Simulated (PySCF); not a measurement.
## A study: C2H2O4, SMILES `OC(=O)C(O)=O`

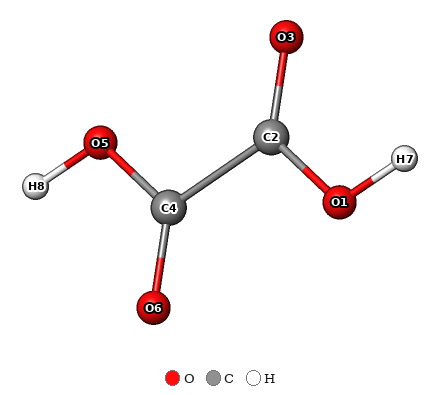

The molecule, with its atoms numbered as below. No frequency check shows the geometry to be a minimum.

Cartesian coordinates (Å):

```
O1      -1.4745    0.9474    0.0000
C2      -0.7543   -0.1629    0.0000
O3      -1.2037   -1.2730    0.0000
C4       0.7543    0.1629    0.0000
O5       1.4745   -0.9474    0.0000
O6       1.2037    1.2730    0.0000
H7      -2.4263    0.7500    0.0000
H8       2.4263   -0.7500    0.0000
```

## 1. Bonding charge

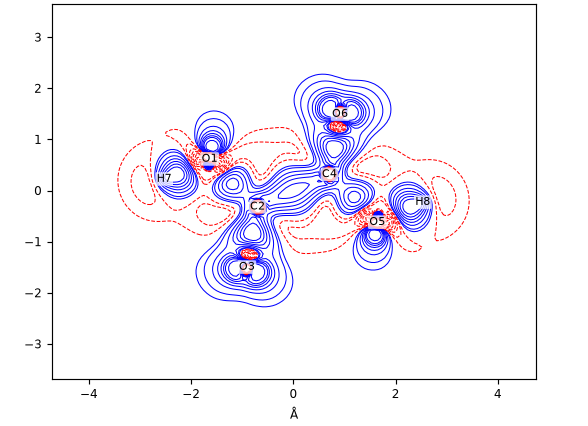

Deformation density (molecule less spherical, spin-averaged free atoms) in the molecular plane; contours at ±0.05 to ±0.8 e/Å³; solid blue lines: gain, dashed red lines: loss.

Level of theory: PBE0/def2-SVP (PySCF), at a geometry from GFN2-xTB.

Q: How much density has each bond in this plane gained at its critical point, relative to the free atoms?

A: O1–H7 and O5–H8: +0.75 e/Å³ at the bond critical point (bond length 0.97 Å, Mayer order 0.9). C2–O3 and C4–O6: +0.67 e/Å³ at the bond critical point (bond length 1.20 Å, Mayer order 2.1). C2–C4: +0.56 e/Å³ at the bond critical point (bond length 1.54 Å, Mayer order 0.8). O1–C2 and C4–O5: +0.30 e/Å³ at the bond critical point (bond length 1.32 Å, Mayer order 1.3). In all, 1.9 electrons gather in the regions of gain relative to the promolecule.

## 2. Bond critical points

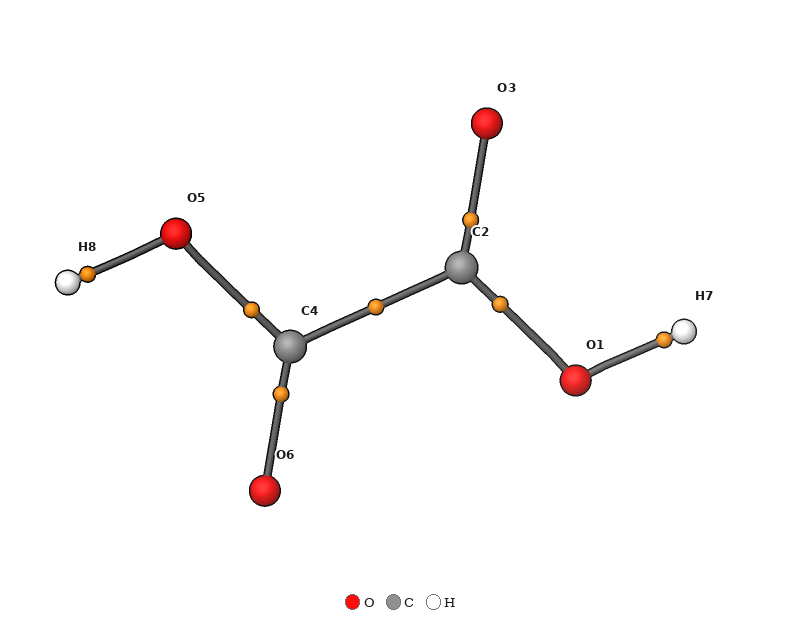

Molecular graph of the electron density (QTAIM): bond paths, bond critical points (orange), ring points (yellow, if any); weak paths are dashed.

Q: How many critical points of each kind are there, and does the count close?

A: 8 nuclei, 7 bond, 0 ring and 0 cage critical points: 8 − 7 + 0 − 0 = 1, as the Poincaré–Hopf relation requires.

Q: Tabulate density, Laplacian, ellipticity and energy density at the bond critical points (atomic units).

A:
| bond | length (Å) | ρ (a.u.) | ∇²ρ (a.u.) | ε | H (a.u.) |
| --- | --- | --- | --- | --- | --- |
| C2–O3 (2 alike) | 1.198 | 0.425 | +0.38 | 0.11 | −0.755 |
| O1–H7 (2 alike) | 0.972 | 0.345 | −2.35 | 0.01 | −0.650 |
| O1–C2 (2 alike) | 1.323 | 0.316 | −0.29 | 0.00 | −0.514 |
| C2–C4 | 1.543 | 0.251 | −0.63 | 0.11 | −0.204 |

Q: What kind of interaction is O1–C2?

A: Shared-shell (covalent): ρ = 0.316, ∇²ρ = −0.29, H = −0.514 a.u.

## 3. Electrostatic potential

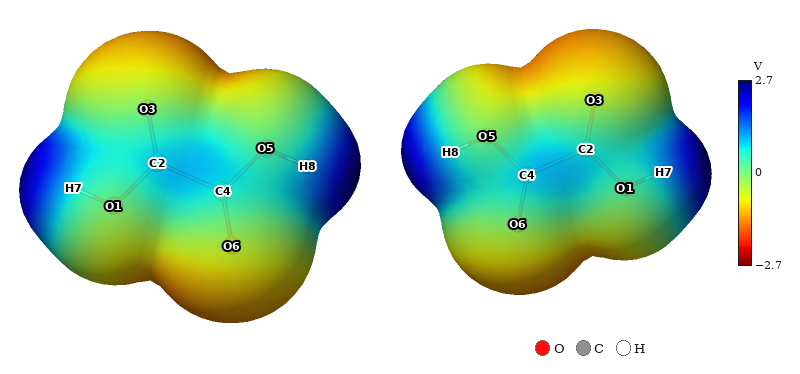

Electrostatic potential on the surface of electron density 0.001 a.u. (back view left, front view right).

Q: Where are the extremes of the potential on the surface?

A: Highest: 2.64 V, 1.1 Å from H8. Further maxima include 1.02 V, off the C2–C4 bond (1.9 Å from its atoms), and at like points elsewhere. Lowest: −1.44 V, 1.8 Å from O6, and at like points elsewhere. The surface is sampled at points, so like sites can differ by a few per cent and only the strongest of them is named.

## 4. Removing or adding an electron

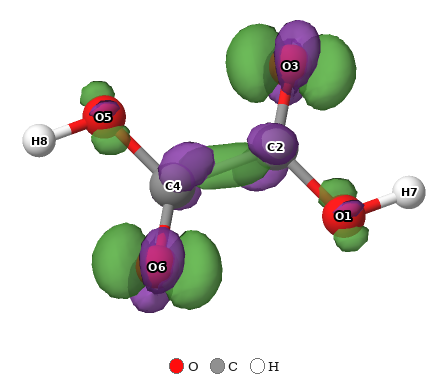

Dual descriptor f⁺ − f⁻ at ±0.08 e/Å³ (purple positive, green negative).

Method: B3LYP/def2-SVPD; geometry: GFN2-xTB; program: PySCF.

Q: Which atoms come out as electrophilic, and which as nucleophilic?

A: Electrophilic (positive): C2 and C4 (+0.07). Nucleophilic (negative): O3 and O6 (−0.07). f⁻ (Hirshfeld-condensed) is largest on O3 and O6 (0.26 each); the vertical ionisation energy is 10.65 eV (the stability of the cation's solution wasn't checked). f⁺ (Hirshfeld-condensed) is largest on O3 and O6 (0.19 each) and C2 and C4 (0.15 each); the vertical electron affinity is 0.04 eV (the stability of the anion's solution wasn't checked; the anion's highest orbital has positive energy, so this value and f⁺ depend on the basis).

## 5. Localised orbitals

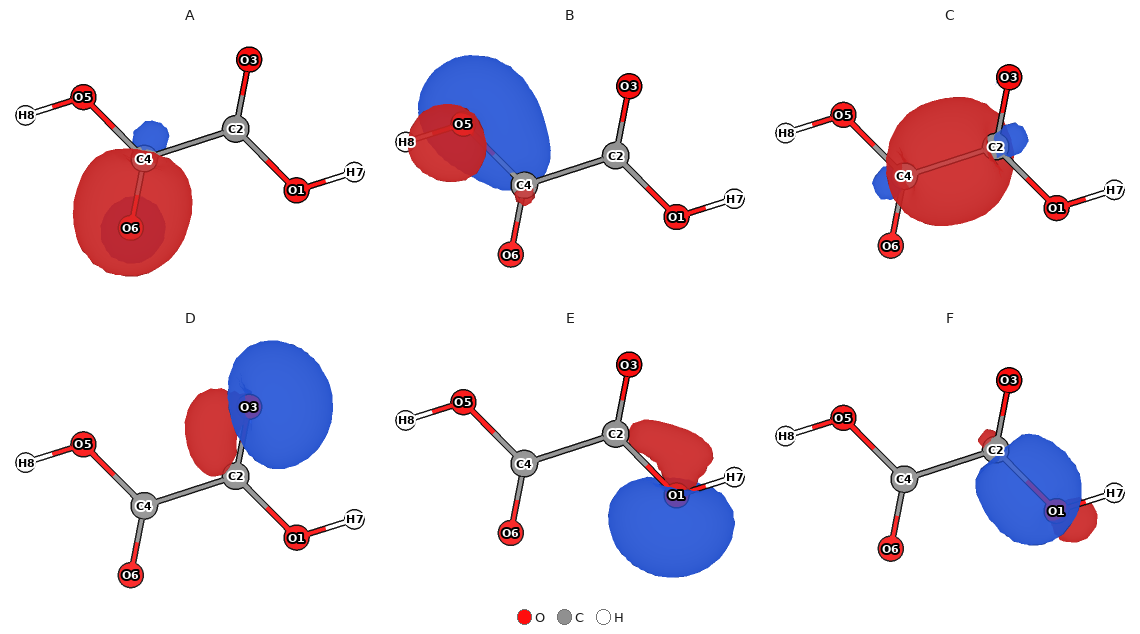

Foster–Boys orbitals, occupied; each surface holds about 85 % of the orbital's density. Energies are diagonal elements of the Fock matrix.

PySCF calculation, ωB97X/def2-TZVP, gas phase; geometry: GFN2-xTB.

Q: What does each orbital represent in a Lewis picture?

A: By panel:
- A: bent (banana) bond O6–C4 (O6 64 %, C4 35 %; −21.4 eV)
- B: pair mostly on O5, shared in part with C4 (O5 86 %, C4 13 %; −17.8 eV)
- C: σ bond C4–C2 (C4 49 %, C2 49 %; −20.0 eV)
- D: lone pair on O3 (sp2-type) (O3 94 %, C2 4 %; −16.6 eV)
- E: lone pair on O1 (sp1.6-type) (O1 98 %; −18.1 eV)
- F: σ bond O1–C2 (O1 68 %, C2 32 %; −24.1 eV)

Q: How do all the valence pairs divide up?

A: 17 pairs: 6 lone pairs, 5 σ bonds, 4 bent bonds and 2 strongly polarised pairs.

## 6. The π system

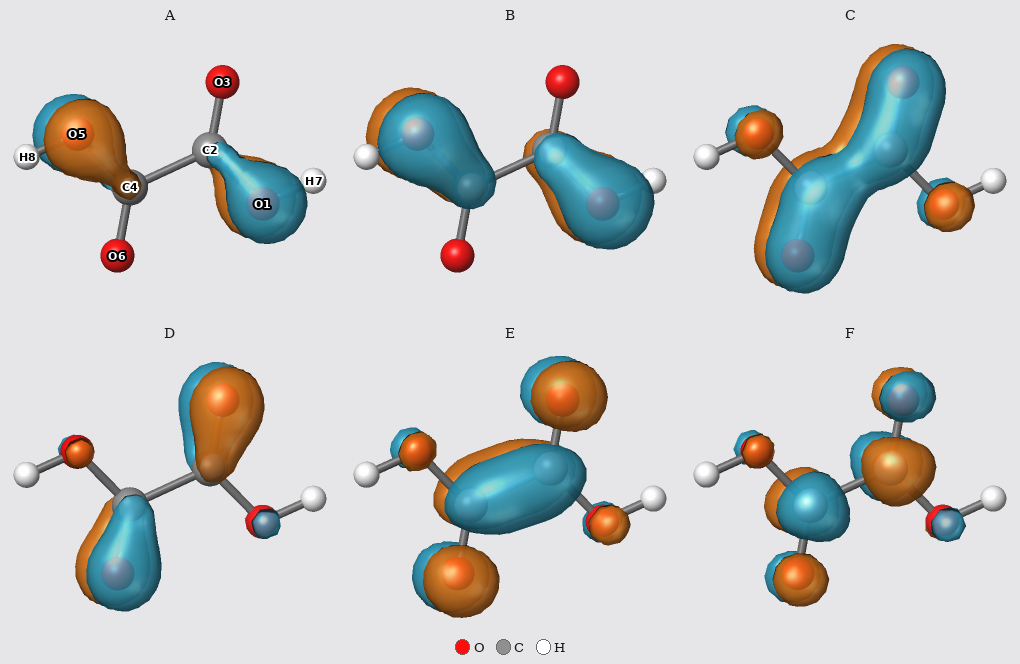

Natural orbitals of the π active space, CASSCF(8,6), triplet state at the geometry of the singlet, in order of falling occupation.

Method: 6-311G** basis; geometry: GFN2-xTB; program: PySCF.

Q: What are the natural occupation numbers?

A: A 2.00, B 2.00, C 1.80, D 1.15, E 0.85, F 0.20.

Q: Where does the lowest triplet lie relative to the singlet, at this geometry and within this active space?

A: 6.14 eV above it by strongly contracted NEVPT2 (+5.97 eV by CASSCF); a small basis tends to put such gaps a few tenths of an eV too high. This is a vertical energy for π states alone; a state that uses lone pairs or σ orbitals may lie lower.

The PySCF runs shown took 14 s, 120 s, 47 s and 95 s on 1 thread of Arm Neoverse N1, with other jobs on the host.
